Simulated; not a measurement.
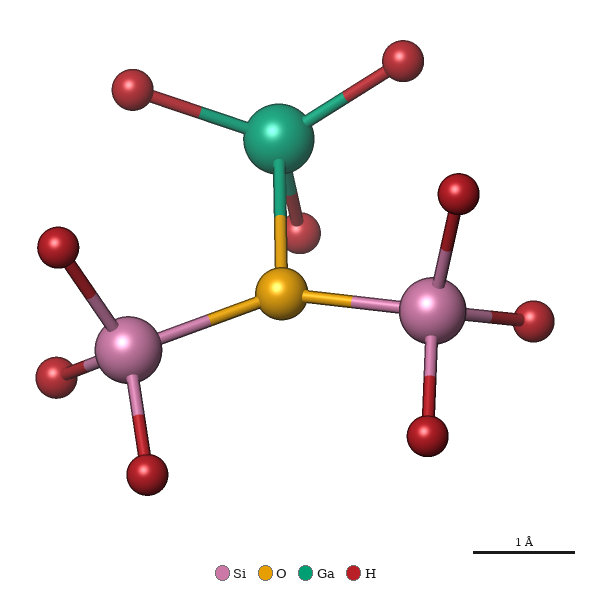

The picture shows the input geometry.

The calculation was set up as follows.

```yaml
crystal:
  periodic: [false, false, false]
  atoms:
    - {symbol: Si, position_ang: [-0.302849, 1.543860, -0.801657]}
    - {symbol: O, position_ang: [-0.064933, 0.179050, 0.141232]}
    - {symbol: Si, position_ang: [0.577924, -0.048969, 1.672170]}
    - {symbol: Ga, position_ang: [-0.323446, -1.703183, -0.977162]}
    - {symbol: H, position_ang: [-1.539373, 1.333407, -1.582072]}
    - {symbol: H, position_ang: [-0.446619, 2.692526, 0.127043]}
    - {symbol: H, position_ang: [0.869809, 1.741844, -1.681758]}
    - {symbol: H, position_ang: [-0.188198, -1.132437, 2.321330]}
    - {symbol: H, position_ang: [0.412556, 1.232213, 2.403244]}
    - {symbol: H, position_ang: [2.012765, -0.389390, 1.555794]}
    - {symbol: H, position_ang: [-1.840039, -1.961141, -0.655681]}
    - {symbol: H, position_ang: [0.781064, -2.464703, -0.145795]}
    - {symbol: H, position_ang: [0.071941, -1.057774, -2.361888]}
basis:
  gaussian: {orbitals: def2-SVP}
magnetization: {spin_polarized: true, initial_magnetization: 0}
hamiltonian: {xc: {name: BLYP}}
md: {timestep: 1 fs, n_steps: 50, ensemble: nvt_langevin, temperature: 1000, initial_velocities: maxwell_boltzmann, friction: 0.01, seed: 810}
```

It was started with:

```sh
dft run in.yaml --threads 4 --pin off --events-out ev --progress --plain --max-ram 10444MiB
```

Result (its end):

```
mean field -70314.26386207 eV, -2584.0015362111 hartree, gradient 1.4e-5 eV, S^2 0.000000; 1 other end points of the search recorded, 0 dependent functions left out
the calculation of the forces begins
reference -70314.26428529 eV, -2584.0015517642 hartree; 38, 38 occupied and 89, 89 virtual orbitals, 1412 factors
md step    50: t =    50.00 fs  T =   545.1 K  F+E_penalty+E_count = -70314.26386207 eV  E_kin = 0.916013 eV  (31 SCF iters)
Total energy: -70314.26428529 eV, -2584.0015517642 hartree
Atom 0 at    -0.042664     1.535040    -0.681872 Å, force     0.194029     1.258317    -2.198159 eV/Å
Atom 1 at    -0.455420     0.219239     0.318132 Å, force     1.128874    -0.987880     1.338215 eV/Å
Atom 2 at     0.609619    -0.328086     1.667531 Å, force     0.386466    -0.216144    -1.489585 eV/Å
Atom 3 at    -0.450480    -1.649306    -1.140507 Å, force     1.871585    -0.664106    -0.209655 eV/Å
Atom 4 at    -1.254894     1.745867    -1.690241 Å, force     1.099819    -0.425876     0.777708 eV/Å
Atom 5 at     0.079659     2.893197    -0.008968 Å, force    -0.061852    -0.507176     0.356285 eV/Å
Atom 6 at     1.357348     1.295970    -1.417012 Å, force    -1.294151     0.174104     0.709153 eV/Å
Atom 7 at    -0.055638    -0.955362     2.781813 Å, force    -0.974331    -0.582573     0.428593 eV/Å
Atom 8 at     1.225858     0.836779     2.282299 Å, force     0.402011     0.855995     0.026518 eV/Å
Atom 9 at     1.633255    -1.298476     1.073498 Å, force    -0.367578     0.603301     0.275465 eV/Å
Atom 10 at    -1.929339    -1.641867    -1.398243 Å, force    -1.234722    -0.078819    -0.049565 eV/Å
Atom 11 at     0.406998    -2.840805    -0.289685 Å, force    -0.781367     0.803839    -0.367742 eV/Å
Atom 12 at     0.522669    -0.898341    -2.232495 Å, force    -0.368783    -0.232981     0.402768 eV/Å
Dipole moment:     0.142122     0.329128     0.455164 e Å
```

The calculation finished and met its thresholds.

Cost: a run of the calculation behind this (13 atoms in its input) took 2.4 min on 4 threads of Arm Neoverse V1. The host was shared, so the time is rough. The program was a development build.
